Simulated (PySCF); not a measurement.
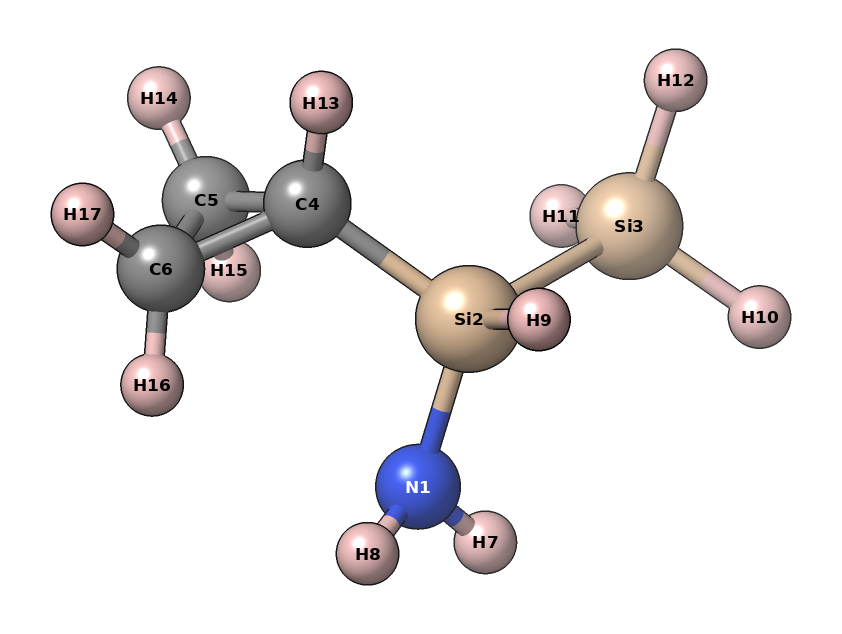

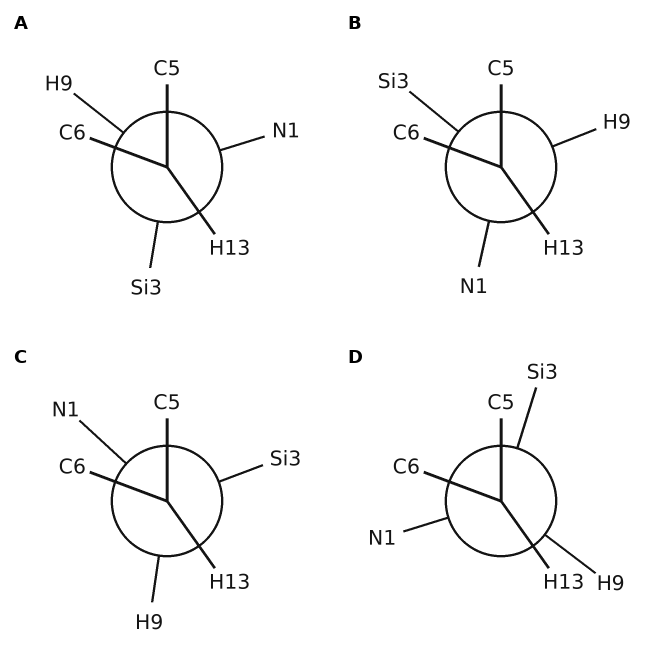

Atoms fade into the background with distance from the viewer. Bonds that would overlap in a projection are set slightly apart. The computed structure is the end point of a PBE0-D3(BJ)/def2-SVP optimisation. No frequency run is at hand to confirm it as a minimum.

Which Newman projection shows the view along C4–Si2, with C4 in front?

Answer. C. The torsion angle C5–C4–Si2–Si3 is 70°, synclinal (gauche).

The PBE0-D3(BJ)/def2-SVP geometry optimisation behind this (17 atoms in its input) needed 2.4 min (wall time) on one thread (processor not recorded).
